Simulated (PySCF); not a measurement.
**C$_{5}$H$_{8}$AlF$_{3}$N$_{2}$: NMR shielding calculation**

System: C$_{5}$H$_{8}$AlF$_{3}$N$_{2}$ (Al(IMe)F3).
Method: GIAO PBE0/pcSseg-1 Al:pcSseg-2 NMR shielding, non-relativistic, gas phase (PySCF 2.14.0).

The geometry comes from this level: PBE0-D3(BJ)/def2-SVP. It belongs to a series of runs on one base structure; here: donor: NH3 to IMe. Figures and captions count atoms from 1; the log counts them from 0 in places.

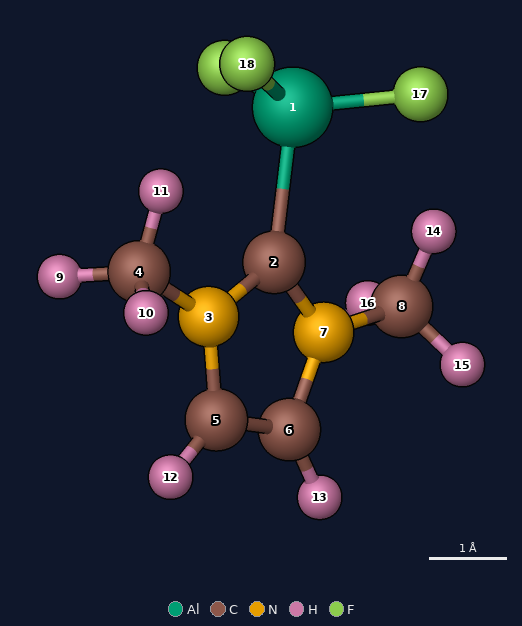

Figure 1. The structure as given in the input (ball-and-stick view, seen at a tilt; atoms are numbered from 1 in the order of the input). Sticks mark near contacts.

Input:
```
{"job": {"kind": "nmr", "xc": "PBE0", "basis": {"default": "pcSseg-1", "Al": "pcSseg-2"}}, "charge": 0, "multiplicity": 1}
Al     0.010344    -0.147771    -2.264905
C      0.019370     0.007403    -0.232355
N     -0.220316     1.090473     0.533233
C     -0.483281     2.419889     0.011510
C     -0.185115     0.760549     1.867442
C      0.087784    -0.571915     1.930963
N      0.211358    -1.007757     0.633555
C      0.494327    -2.373217     0.228162
H     -1.539470     2.684669     0.162927
H      0.154516     3.150943     0.526161
H     -0.248662     2.416758    -1.061354
H     -0.343962     1.492005     2.655049
H      0.210323    -1.232759     2.784633
H      0.917729    -2.346205    -0.785032
H      1.222836    -2.816080     0.919282
H     -0.427561    -2.972387     0.230926
F      1.266240    -1.237214    -2.565745
F      0.284187     1.430495    -2.800009
F     -1.493399    -0.754429    -2.689833
```

The first line tells a small driver script what to run in PySCF; the rest is the geometry in Å.

Launch command:
```bash
OMP_NUM_THREADS=2 python <driver script> task.json out
```

Log:
```
coarse grid: 17400 points
cycle   1  E = -846.0326012639  dE =  1.402e+00  |g| = 1.030e+00  |ddm| = 3.882e+00
cycle   2  E = -845.8199284794  dE =  2.127e-01  |g| = 1.617e+00  |ddm| = 1.726e+00
cycle   3  E = -846.2095553669  dE = -3.896e-01  |g| = 6.095e-02  |ddm| = 1.021e+00
cycle   4  E = -846.2099823728  dE = -4.270e-04  |g| = 4.722e-02  |ddm| = 1.100e-01
cycle   5  E = -846.2105041002  dE = -5.217e-04  |g| = 1.416e-02  |ddm| = 5.024e-02
cycle   6  E = -846.2105501152  dE = -4.602e-05  |g| = 2.892e-03  |ddm| = 1.289e-02
cycle   7  E = -846.2105522351  dE = -2.120e-06  |g| = 5.901e-04  |ddm| = 2.897e-03
final grid: 167704 points
cycle   8  E = -846.2867844732  dE = -7.307e-05  |g| = 7.040e-03  |ddm| = 3.158e-02
cycle   9  E = -846.2867836034  dE =  8.698e-07  |g| = 7.439e-03  |ddm| = 1.138e-02
cycle  10  E = -846.2867966615  dE = -1.306e-05  |g| = 1.175e-03  |ddm| = 5.926e-03
cycle  11  E = -846.2867969273  dE = -2.657e-07  |g| = 2.489e-04  |ddm| = 8.047e-04
cycle  12  E = -846.2867969380  dE = -1.072e-08  |g| = 7.254e-05  |ddm| = 1.676e-04
cycle  13  E = -846.2867969387  dE = -7.483e-10  |g| = 4.309e-05  |ddm| = 8.163e-05
cycle  14  E = -846.2867969391  dE = -4.086e-10  |g| = 6.344e-06  |ddm| = 3.389e-05
```

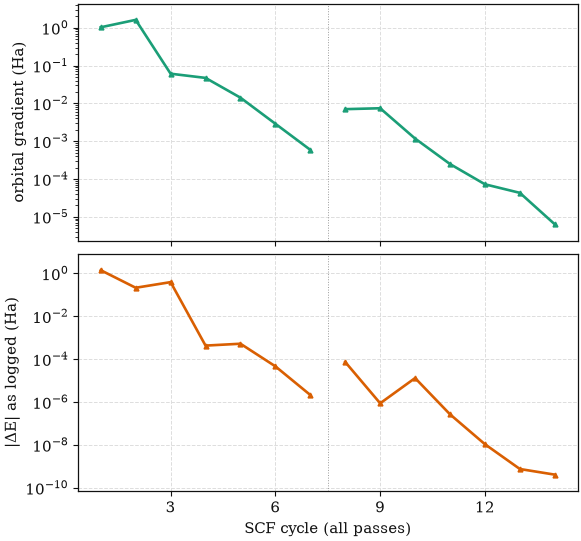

Figure 2. Convergence of the self-consistent field: orbital gradient and size of the energy change against the SCF cycle. The dotted line marks the change from a coarse to the final integration grid. The first 7 cycles use a coarse grid, the final grid takes over at cycle 8, and the field converges after 14 cycles in all.

```
converged SCF energy = -846.2867969391

GIAO shielding tensors (ppm)
atom      isotropic    diamagn.    paramagn.     s11        s22        s33       span
  0 Al     506.888     794.905    -288.017    468.146    522.085    530.434     62.288
  1 C        9.669     256.486    -246.817    -87.262     -4.580    120.848    208.110
  2 N       52.130     338.558    -286.428    -71.493     60.408    167.475    238.968
  3 C      147.410     246.120     -98.710    127.208    128.639    186.382     59.174
  4 C       57.354     255.160    -197.805    -15.805     58.919    128.949    144.754
  5 C       56.835     255.163    -198.328    -16.761     59.232    128.034    144.796
  6 N       52.464     338.649    -286.184    -72.204     61.814    167.784    239.988
  7 C      147.154     246.307     -99.153    126.671    128.700    186.092     59.421
  8 H       27.848      28.789      -0.941     24.027     25.312     34.205     10.177
  9 H       27.954      28.724      -0.769     23.253     26.410     34.200     10.948
 10 H       25.335      29.361      -4.026     17.505     25.706     32.794     15.289
 11 H       24.387      31.157      -6.770     21.149     25.270     26.742      5.593
 12 H       24.380      31.190      -6.810     21.186     25.199     26.757      5.570
 13 H       25.562      29.471      -3.909     18.141     26.262     32.284     14.143
 14 H       27.986      28.766      -0.780     23.027     26.813     34.117     11.090
 15 H       27.732      28.898      -1.166     24.408     24.817     33.971      9.563
 16 F      361.074     469.350    -108.276    318.461    324.320    440.440    121.979
 17 F      362.662     469.422    -106.760    318.248    325.702    444.037    125.789
 18 F      357.185     469.893    -112.707    315.511    321.844    434.201    118.691
```

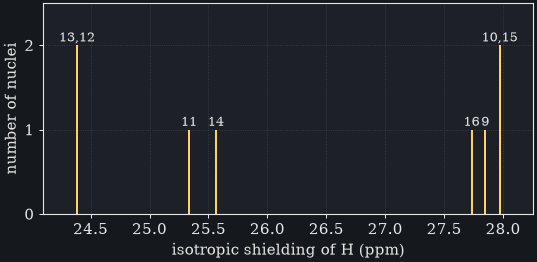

Figure 3. Isotropic shieldings of the hydrogen nuclei in this fixed geometry, labelled by atom number; shielding grows to the right, so chemical shift grows to the left. The least shielded is H13 (24.4 ppm), the most shielded H15 (28.0 ppm).

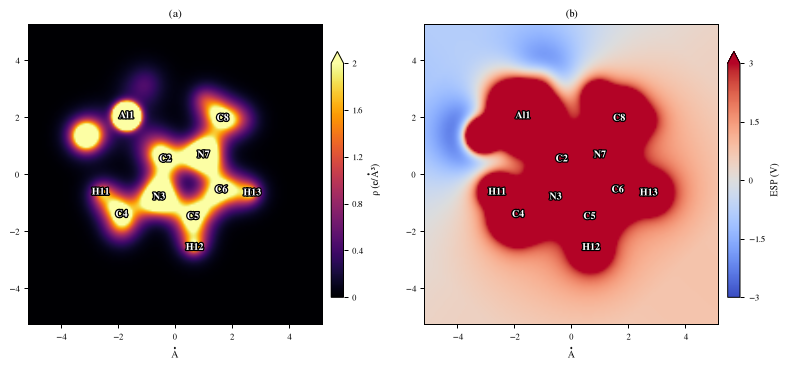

Figure 4. (a) electron density; (b) molecular electrostatic potential on the plane of atoms C6, N7 and C8. Atoms in the plane: Al, C, N and H. C–Al (2.04 Å): ρ is about 0.63 e/Å³ halfway. C–H (1.09 Å): ρ at the midpoint is about 2 e/Å³. C–N (1.45 Å): ρ is about 1.9 e/Å³ halfway.

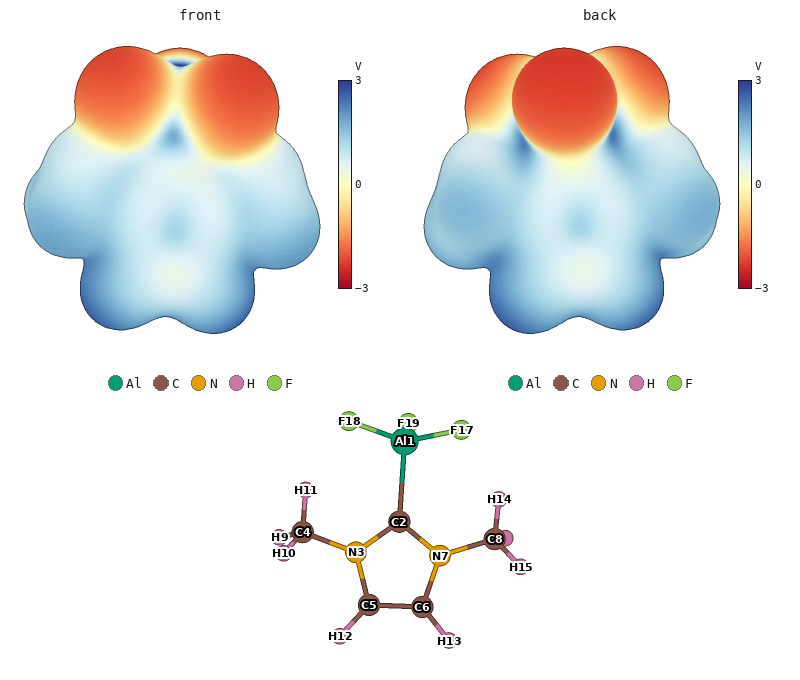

Figure 5. The electrostatic potential painted on the density surface at 0.004 e/bohr³, seen face on and from behind; red is negative and blue positive. The bare structure is drawn below in the same view. Its dipole moment is 9.19 D.

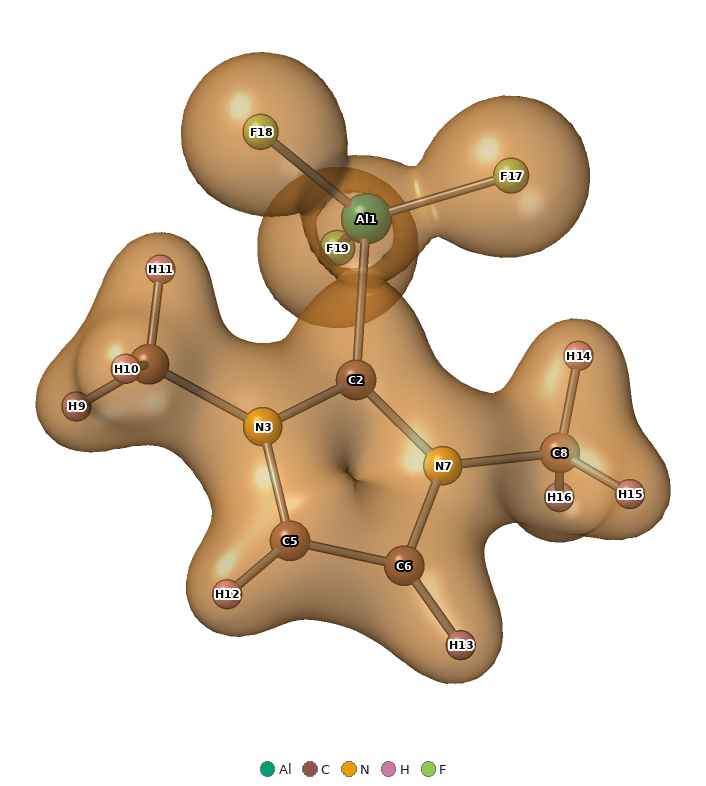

Figure 6. Isosurface of the electron density at 0.4 e/Å³ (orange), seen at a tilt. At this value the surface is in one piece. On the grid the lowest density along these lines, outside the cores, is 2.2 e/Å³ (C–N, 1.35 Å), 2.2 e/Å³ (C–C, 1.36 Å), 0.73 e/Å³ (Al–F, 1.68 Å) and 0.51 e/Å³ (C–Al, 2.04 Å).

Summary:

| quantity | value |
| --- | --- |
| outcome | converged |
| total energy | −846.286797 hartree |
| HOMO | −8.05 eV |
| LUMO | −0.71 eV |
| dipole moment | 9.19 D |
| isotropic shielding, Al | 506.9 ppm |
| isotropic shielding, C | 9.7 to 147.4 ppm |
| isotropic shielding, N | 52.1 to 52.5 ppm |
| isotropic shielding, H | 24.4 to 28.0 ppm |
| isotropic shielding, F | 357.2 to 362.7 ppm |
| hardware | 2 CPU threads, shared host |
| wall time | 44 s (CPU time 1.8 min) |
| peak memory | 2 GiB |

Hardware used: 2 threads of Intel Xeon 6975P-C. The machine was shared with other jobs.
